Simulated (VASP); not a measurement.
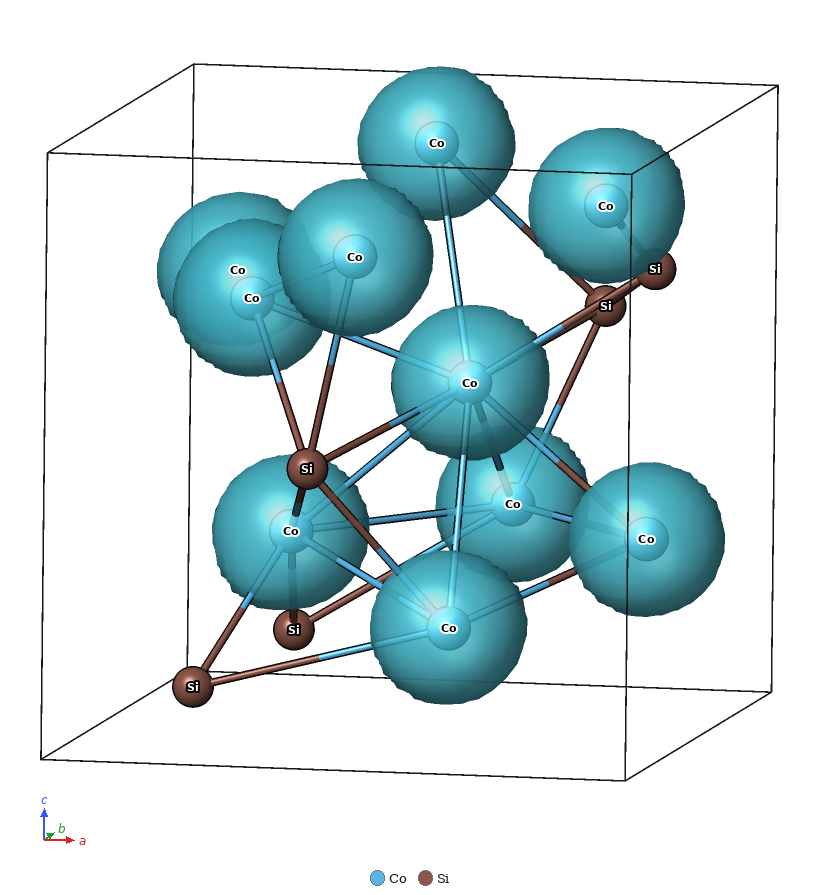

*Co5Si3 (amorphous cell). Isosurface of the valence charge density (pseudo) at 1 e/Å³ (cyan), seen slightly off an axis. Sticks mark near contacts.*

Not relaxed (largest force 1.9 eV/Å); computed pressure about −14 GPa in this cell.

Computed with VASP Kohn-Sham DFT of a periodic cell, PBE, VASP PAW PBE potentials, recommended (VASP 6.6.1).

In a PAW calculation such maps are meaningful between the atoms, not at the nuclei.

Question: Which contacts does the surface bridge?

Answer: At this value the density breaks into separate islands; it holds about 50 % of the electrons treated as valence. It bridges none of the near contacts. It is pinched off along the shortest Co–Si (2.08 Å), Co–Co (2.36 Å), Si–Si (2.49 Å) and Co–Si (2.19 Å) contacts. On the grid the lowest density along these lines, outside the cores, is 0.62 e/Å³ (Co–Si, 2.08 Å), 0.4 e/Å³ (Co–Co, 2.36 Å), 0.39 e/Å³ (Si–Si, 2.49 Å) and 0.53 e/Å³ (Co–Si, 2.19 Å).

Cost: the PBE single point behind this (16 atoms in its input) needed 64 s (wall time) on one MPI rank of Intel Xeon Platinum 8488C (Sapphire Rapids). Launch command: `mpirun -np 1 vasp_std > vasp.out`. The host was shared with other jobs.
